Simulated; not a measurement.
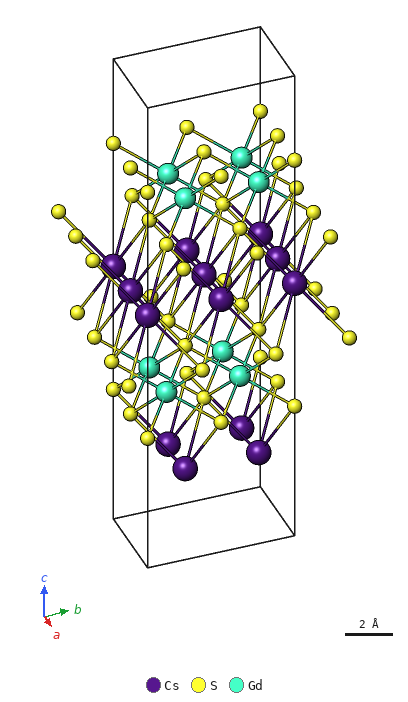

Fig. 1: The structure as given in the input (ball-and-stick view of the 2 × 2 repeat of the cell, with the vacuum cut short, seen slightly off an axis; bonded neighbours outside the cell are drawn too). An atom can appear more than once, as a periodic image.

**CsGdS2: single-point calculation (part 1 of 2)**

CsGdS2 (slab, 8 atoms in the cell), computed with DFT PBE, scalar-relativistic, plane waves, PAW, spin-polarised.

It belongs to a series of runs on one base structure; here: vacuum without dipole correction: 8. Figures and captions count atoms from 1; the log counts them from 0 in places.

## Input file
```yaml
crystal:
  lattice:
    - [4.1582135491, 0.0, 0.0]
    - [-2.0791067745, 3.6011185679, 0.0]
    - [0.0, 0.0, 21.5497898044]
  atoms:
    - { symbol: Cs, position: [0.3333333333, 0.6666666667, 0.1856166597] }
    - { symbol: S, position: [0.0, 0.0, 0.3043394385] }
    - { symbol: Gd, position: [0.6666666667, 0.3333333333, 0.3724890245], spin: 7.59 }
    - { symbol: S, position: [0.3333333333, 0.6666666667, 0.4406386106] }
    - { symbol: Cs, position: [0.0, 0.0, 0.5593613894] }
    - { symbol: S, position: [0.6666666667, 0.3333333333, 0.6780841682] }
    - { symbol: Gd, position: [0.3333333333, 0.6666666667, 0.7462337543], spin: 7.59 }
    - { symbol: S, position: [0.0, 0.0, 0.8143833403] }
basis:
  ecutwfc: 420
kpoints:
  mp_grid: { grid: [9, 9, 1] }
hamiltonian:
  xc: pbe
scf:
  occupations: { method: gaussian, width: 0.05 }
  lower_state_search: "off"
output:
  forces: true
  stress: true
  eigenvalues: true
  populations: true
magnetization:
  spin_polarized: true
```

Command:
```bash
dft run input.yaml --threads 2 --pin off --max-ram 5632MiB --backend cpu --events-out ev --progress --plain --runs-dir out
```

## The program's output
```
Gd: projections on atomic orbitals take those of the free atom [Kr 4d10] 4f7 5s2 5p6 5d1 6s2, of charge +0.00 (hamiltonian.pseudopotentials.projection_atoms); the dataset's partial waves leave at most 2.5e-4 of an orbital's norm unspanned inside its sphere
Engine: dft, x86_64-unknown-linux-gnu
Pseudopotentials: kind: paw
Pseudopotential: Cs, paw, valence charge 9, recommended cutoff 420 eV (normal), Cs.paw
Pseudopotential: S, paw, valence charge 6, recommended cutoff 420 eV (normal), S.paw
Pseudopotential: Gd, paw, valence charge 18, recommended cutoff 420 eV (normal), Gd.paw
Functional definition: PBE
  parameter kappa = 0.804
  parameter beta = 0.06672455060314922
  exchange = pbe_x(kappa = kappa, mu = beta*pi^2/3)
  correlation = pbe_c(beta = beta)
Crystal: 8 atoms, lattice volume = 322.691 Å³
Basis set: ecut = 420 eV, 6223 PW (Γ), exchange–correlation on 60×60×300 points (8 copies of the dense FFT grid, shifted against one another)
Bands: 56, of which v1, the nominal top of the filled ones, is band 39 counted from 1 (38 counted from 0)
Symmetry: 6 space group operations
Space group: P3m1 (ITA 156), of the structure as read, at distance tolerance 6.9e-5 Å
Magnetic group: BNS 156.49 (UNI 1279), of the structure as read, at distance tolerance 6.9e-5 Å
k-points: 12 of 81 (time reversal used)
Non-local potential: Cs, projectors of the file, l = 0: 3, l = 1: 2, l = 2: 2, l = 3: 2
Non-local potential: S, projectors of the file, l = 0: 2, l = 1: 2, l = 2: 2
Non-local potential: Gd, projectors of the file, l = 0: 3, l = 1: 2, l = 2: 2, l = 3: 3
PAW form: soft (Blöchl's): semilocal exchange-correlation on the pseudo side does not see the compensation charge
PAW one-centre angular grid: Cs, 194 points (default); XC on 64 Gauss nodes
PAW one-centre angular grid: S, 110 points (default); XC on 64 Gauss nodes
PAW one-centre angular grid: Gd, 590 points (default); XC on 64 Gauss nodes
Initial density: superposition of atomic densities (neutral atoms: chi_scale 0, normalization atom)
Starting moments: Σ|m| = 15.18 μB on 2 of 8 sites
Initial wavefunctions: pseudopotential atomic-orbital guess
Functional: x = pbe(κ = 0.804, μ = 0.2195149727645171), c = pbe(β = 0.06672455060314922)
SCF iter   1: F=—  HF=-33626.494181 eV  |F-HF|=—  |Δ(HF+E_count)|=         —  Δρ=1.27e-1 (↑1.01e-1 ↓1.27e-1)  dr2=1.79e1  dr2_m=3.74e1  M=14.000 μB ∫|m|=14.716 μB  β_m=1.00  ethr=3.10e-3  ⟨swp⟩=8.7  Hψ=5778  notcnv=0  defer=2
preconditioner: auto → Resta (q_TF=auto, 2.153 Å⁻¹)  ε∞=3.9  [insulator: Δε(μ)=2.163 eV  Ē_g=9.977 eV  σ=0.050 eV  W_gap=1.00  n_scr=68 (ndim 8)  ℏωp=17.0 eV  f_vac=0.215  D(μ)=0.00/eV (n_scr^D=0)  ε∞_Penn≈3.9]
spin=Collinear: Resta preconditioning applied to the charge; magnetization (m = ρ↑ − ρ↓) channel mixes plain (no charge-response kernel on spin).
SCF iter   2: F=—  HF=-33617.239609 eV  |F-HF|=—  |Δ(HF+E_count)|=    9.25e0  Δρ=1.42e-2 (↑1.24e-2 ↓1.42e-2)  dr2=7.51e0  dr2_m=1.94e-1  M=13.986 μB ∫|m|=14.172 μB  β_m=0.30  ethr=3.10e-3  ⟨swp⟩=3.5  Hψ=2996  notcnv=0  defer=164
SCF iter   3: F=—  HF=-33627.268590 eV  |F-HF|=—  |Δ(HF+E_count)|=    1.00e1  Δρ=2.85e-1 (↑3.09e-2 ↓2.85e-1)  dr2=1.12e3  dr2_m=5.81e1  M=8.000 μB ∫|m|=8.641 μB  β_m=0.03  ethr=3.10e-3  ⟨swp⟩=4.8  Hψ=2908  notcnv=0  defer=124
Mixer restart at iter 3: flushing history
SCF iter   4: F=—  HF=-33622.908663 eV  |F-HF|=—  |Δ(HF+E_count)|=    4.36e0  Δρ=1.77e-2 (↑6.83e-3 ↓1.77e-2)  dr2=4.85e0  dr2_m=1.75e-1  M=13.999 μB ∫|m|=14.224 μB  β_m=0.05  ethr=3.10e-3  ⟨swp⟩=4.6  Hψ=3130  notcnv=0  defer=172
Mixer restart at iter 4: flushing history
SCF iter   5: F=—  HF=-33623.215709 eV  |F-HF|=—  |Δ(HF+E_count)|=   3.07e-1  Δρ=1.65e-2 (↑6.07e-3 ↓1.65e-2)  dr2=4.11e0  dr2_m=1.67e-1  M=13.978 μB ∫|m|=14.222 μB  β_m=0.08  ethr=3.10e-3  ⟨swp⟩=3.5  Hψ=1909  notcnv=0  defer=125
Mixer restart at iter 5: flushing history
SCF iter   6: F=—  HF=-33623.699678 eV  |F-HF|=—  |Δ(HF+E_count)|=   4.84e-1  Δρ=1.44e-2 (↑5.00e-3 ↓1.44e-2)  dr2=2.54e0  dr2_m=1.52e-1  M=13.884 μB ∫|m|=14.256 μB  β_m=0.14  ethr=3.10e-3  ⟨swp⟩=1.8  Hψ=1503  notcnv=0  defer=125
Mixer restart at iter 6: flushing history
SCF iter   7: F=—  HF=-33624.511813 eV  |F-HF|=—  |Δ(HF+E_count)|=   8.12e-1  Δρ=1.12e-2 (↑4.24e-3 ↓1.12e-2)  dr2=9.70e-1  dr2_m=1.11e-1  M=13.780 μB ∫|m|=14.299 μB  β_m=0.29  ethr=3.10e-3  ⟨swp⟩=3.3  Hψ=1914  notcnv=0  defer=118
Mixer restart at iter 7: flushing history
SCF iter   8: F=—  HF=-33625.998498 eV  |F-HF|=—  |Δ(HF+E_count)|=    1.49e0  Δρ=6.33e-2 (↑1.09e-2 ↓6.33e-2)  dr2=6.00e1  dr2_m=2.73e0  M=11.937 μB ∫|m|=13.146 μB  β_m=0.04  ethr=1.24e-3  ⟨swp⟩=4.5  Hψ=2687  notcnv=0  defer=122
Mixer restart at iter 8: flushing history
SCF iter   9: F=—  HF=-33625.959578 eV  |F-HF|=—  |Δ(HF+E_count)|=   3.89e-2  Δρ=1.04e-2 (↑3.69e-3 ↓1.04e-2)  dr2=1.04e0  dr2_m=1.02e-1  M=13.827 μB ∫|m|=14.269 μB  β_m=0.03  ethr=1.24e-3  ⟨swp⟩=4.3  Hψ=2372  notcnv=0  defer=128
Mixer restart at iter 9: flushing history
SCF iter  10: F=—  HF=-33626.018498 eV  |F-HF|=—  |Δ(HF+E_count)|=   5.89e-2  Δρ=9.86e-3 (↑3.56e-3 ↓9.86e-3)  dr2=9.57e-1  dr2_m=9.34e-2  M=13.826 μB ∫|m|=14.266 μB  β_m=0.05  ethr=1.24e-3  ⟨swp⟩=1.7  Hψ=1569  notcnv=0  defer=124
Mixer restart at iter 10: flushing history
spin-set hold released at iteration 10 (site moments contracting): the magnetisation degrees of freedom join the quasi-Newton model from the next iteration; the mixer history was flushed
SCF iter  11: F=—  HF=-33626.107150 eV  |F-HF|=—  |Δ(HF+E_count)|=   8.87e-2  Δρ=9.13e-3 (↑3.43e-3 ↓9.13e-3)  dr2=7.02e-1  dr2_m=8.34e-2  M=13.791 μB ∫|m|=14.279 μB  β_m=0.30  ethr=1.23e-3  ⟨swp⟩=1.5  Hψ=1353  notcnv=0  defer=124
SCF iter  12: F=—  HF=-33627.182260 eV  |F-HF|=—  |Δ(HF+E_count)|=    1.08e0  Δρ=3.13e-2 (↑5.43e-3 ↓3.13e-2)  dr2=1.10e1  dr2_m=7.02e-1  M=12.538 μB ∫|m|=14.004 μB  β_m=0.35  ethr=9.00e-4  ⟨swp⟩=5.3  Hψ=3008  notcnv=0  defer=122  recentre
SCF iter  13: F=—  HF=-33627.135702 eV  |F-HF|=—  |Δ(HF+E_count)|=   4.66e-2  Δρ=1.02e-2 (↑5.19e-3 ↓1.02e-2)  dr2=3.63e0  dr2_m=6.15e-2  M=13.998 μB ∫|m|=14.195 μB  β_m=0.39  ethr=9.00e-4  ⟨swp⟩=4.8  Hψ=3147  notcnv=0  defer=131
SCF iter  14: F=—  HF=-33627.172459 eV  |F-HF|=—  |Δ(HF+E_count)|=   3.68e-2  Δρ=4.34e-3 (↑2.17e-3 ↓4.34e-3)  dr2=6.86e-1  dr2_m=1.33e-2  M=13.827 μB ∫|m|=14.262 μB  β_m=0.58  ethr=9.00e-4  ⟨swp⟩=4.2  Hψ=2900  notcnv=0  defer=120
SCF iter  15: F=—  HF=-33627.167738 eV  |F-HF|=—  |Δ(HF+E_count)|=   4.72e-3  Δρ=2.98e-3 (↑2.98e-3 ↓9.50e-4)  dr2=1.16e0  dr2_m=5.96e-3  M=13.403 μB ∫|m|=14.510 μB  β_m=0.44  ethr=8.79e-4  ⟨swp⟩=3.7  Hψ=1752  notcnv=0  defer=124
SCF iter  16: F=—  HF=-33627.149302 eV  |F-HF|=—  |Δ(HF+E_count)|=   1.84e-2  Δρ=1.63e-3 (↑1.63e-3 ↓6.39e-4)  dr2=3.13e-1  dr2_m=1.94e-3  M=13.492 μB ∫|m|=14.438 μB  β_m=0.67  ethr=8.79e-4  ⟨swp⟩=1.7  Hψ=1528  notcnv=0  defer=121
SCF iter  17: F=—  HF=-33627.145126 eV  |F-HF|=—  |Δ(HF+E_count)|=   4.18e-3  Δρ=1.09e-3 (↑3.45e-4 ↓1.09e-3)  dr2=1.82e-2  dr2_m=8.67e-4  M=13.641 μB ∫|m|=14.354 μB  β_m=0.67  ethr=4.01e-4  ⟨swp⟩=1.7  Hψ=1256  notcnv=0  defer=124
SCF iter  18: F=—  HF=-33627.145635 eV  |F-HF|=—  |Δ(HF+E_count)|=   5.10e-4  Δρ=7.52e-4 (↑2.88e-4 ↓7.52e-4)  dr2=9.20e-3  dr2_m=4.45e-4  M=13.606 μB ∫|m|=14.373 μB  β_m=0.62  ethr=2.33e-5  ⟨swp⟩=1.6  Hψ=1378  notcnv=0  defer=121
SCF iter  19: F=—  HF=-33627.146069 eV  |F-HF|=—  |Δ(HF+E_count)|=   4.34e-4  Δρ=2.22e-4 (↑1.06e-4 ↓2.22e-4)  dr2=7.57e-4  dr2_m=5.70e-5  M=13.544 μB ∫|m|=14.404 μB  β_m=0.76  ethr=1.18e-5  ⟨swp⟩=1.8  Hψ=1283  notcnv=0  defer=121
SCF iter  20: F=—  HF=-33627.146751 eV  |F-HF|=—  |Δ(HF+E_count)|=   6.82e-4  Δρ=2.71e-4 (↑7.45e-5 ↓2.71e-4)  dr2=1.10e-3  dr2_m=6.11e-5  M=13.521 μB ∫|m|=14.430 μB  β_m=0.76  ethr=9.70e-7  ⟨swp⟩=2.2  Hψ=1971  notcnv=0  defer=120
SCF iter  21: F=—  HF=-33627.147002 eV  |F-HF|=—  |Δ(HF+E_count)|=   2.51e-4  Δρ=2.61e-4 (↑1.34e-4 ↓2.61e-4)  dr2=2.57e-3  dr2_m=4.37e-5  M=13.501 μB ∫|m|=14.446 μB  β_m=0.64  ethr=9.70e-7  ⟨swp⟩=2.6  Hψ=2155  notcnv=0  defer=120
SCF iter  22: F=—  HF=-33627.146866 eV  |F-HF|=—  |Δ(HF+E_count)|=   1.35e-4  Δρ=9.71e-5 (↑9.71e-5 ↓4.65e-5)  dr2=1.20e-3  dr2_m=6.67e-6  M=13.503 μB ∫|m|=14.439 μB  β_m=0.68  ethr=9.70e-7  ⟨swp⟩=2.0  Hψ=1573  notcnv=0  defer=120
SCF iter  23: F=—  HF=-33627.146887 eV  |F-HF|=—  |Δ(HF+E_count)|=   2.11e-5  Δρ=8.94e-5 (↑8.94e-5 ↓8.41e-5)  dr2=7.03e-4  dr2_m=1.08e-5  M=13.530 μB ∫|m|=14.421 μB  β_m=0.67  ethr=9.70e-7  ⟨swp⟩=1.3  Hψ=1237  notcnv=0  defer=120
SCF iter  24: F=—  HF=-33627.146879 eV  |F-HF|=—  |Δ(HF+E_count)|=   8.90e-6  Δρ=3.42e-5 (↑3.42e-5 ↓1.62e-5)  dr2=1.02e-4  dr2_m=1.03e-6  M=13.523 μB ∫|m|=14.424 μB  β_m=0.66  ethr=9.01e-7  ⟨swp⟩=1.0  Hψ=1224  notcnv=0  defer=120
SCF iter  25: F=—  HF=-33627.146873 eV  |F-HF|=—  |Δ(HF+E_count)|=   5.88e-6  Δρ=3.13e-5 (↑1.32e-5 ↓3.13e-5)  dr2=1.68e-5  dr2_m=6.84e-7  M=13.520 μB ∫|m|=14.428 μB  β_m=0.56  ethr=1.31e-7  ⟨swp⟩=1.1  Hψ=1241  notcnv=0  defer=120
SCF iter  26: F=—  HF=-33627.146510 eV  |F-HF|=—  |Δ(HF+E_count)|=   3.63e-4  Δρ=7.54e-6 (↑2.61e-6 ↓7.54e-6)  dr2=7.14e-7  dr2_m=4.74e-8  M=13.519 μB ∫|m|=14.427 μB  β_m=0.60  ethr=2.16e-8  ⟨swp⟩=2.0  Hψ=1447  notcnv=0  defer=120
SCF iter  27: F=—  HF=-33627.146510 eV  |F-HF|=—  |Δ(HF+E_count)|=   3.70e-8  Δρ=2.34e-6 (↑2.34e-6 ↓2.33e-6)  dr2=4.21e-7  dr2_m=5.50e-9  M=13.518 μB ∫|m|=14.428 μB  β_m=0.63  ethr=9.15e-10  ⟨swp⟩=1.8  Hψ=1433  notcnv=0  defer=120
SCF iter  28: F=-33627.146510 eV  HF=-33627.146510 eV  |F-HF|=4.30e-8  |Δ(HF+E_count)|=   1.65e-8  Δρ=9.61e-7 (↑9.61e-7 ↓9.56e-7)  dr2=5.28e-8  dr2_m=7.82e-10  M=13.519 μB ∫|m|=14.428 μB  ethr=1.28e-10  ⟨swp⟩=18.7  Hψ=8266  notcnv=0
SCF 1 converged in 28 iterations: F = -33627.146510 eV  dr2 = 5.28e-8
  greatest PAW one-centre occupation: 0.999 electrons in one spin orbital (limit 2), on the Gd atom at site 2 (counted from 0), in its partial waves of l = 0
```

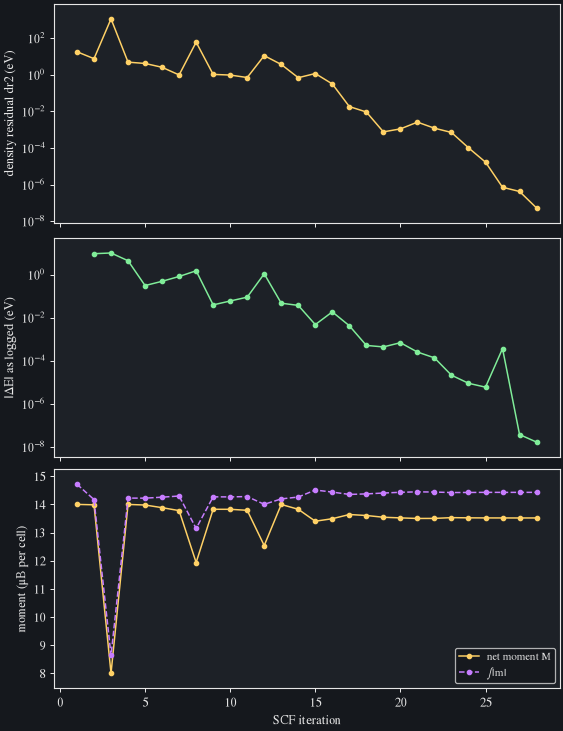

Fig. 2: Convergence of the self-consistent field: density residual dr2, size of the energy change and magnetic moment against the SCF iteration. The residual falls unevenly and jumps up by a factor of two or more 4 times on the way down. The net moment goes from 14.0 to 13.5 μB per cell, with excursions between 8.0 and 14.0 on the way.

The PBE single point behind this (8 atoms in its input) took 18 s (wall time) on 2 threads of AMD EPYC 9R45 (Zen 5), with a peak memory of 0.84 GiB. The host was shared, so the time is rough. The program was a development build.
